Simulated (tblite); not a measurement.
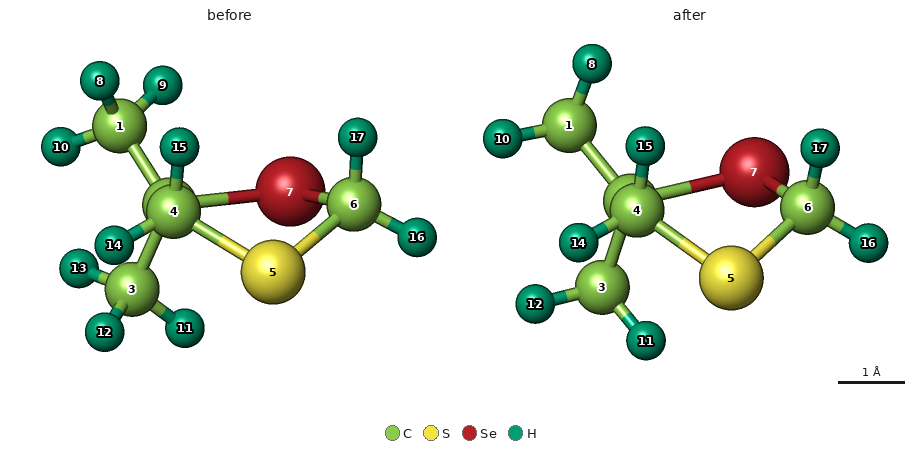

The structure of C5H10SSe before (left) and after (right) a relaxation, at one scale.

Style: ball-and-stick. Shown at a tilt.

Method: tblite, GFN2-xTB geometry optimisation, gas phase. 

> What changed between the two?

The largest moves after the best rigid fit, 1.11 Å, are those of H atoms. Largest moves by element: H 1.11 Å, Se 0.30 Å, C 0.19 Å, S 0.09 Å. Some distances before and after: C–Se 1.949 → 2.034 Å, C–H 1.130 → 1.088 Å, C–S 1.833 → 1.800 Å, C–Se 1.951 → 1.980 Å. Among the angles between lasting bonds that change: S–C–Se 98.5° → 108.8°, C–Se–C 99.8° → 92.3°, C–S–C 98.6° → 92.9°. Groups turn about C–C by about 55°, C–C by about 55°. Over 110 geometry steps the energy falls by 20.5 kcal/mol.

The GFN2-xTB geometry optimisation behind this (17 atoms in its input) took 0.84 s of wall time on one thread of Arm Neoverse V1, with a peak memory of 0.18 GiB. The host was shared with other jobs.
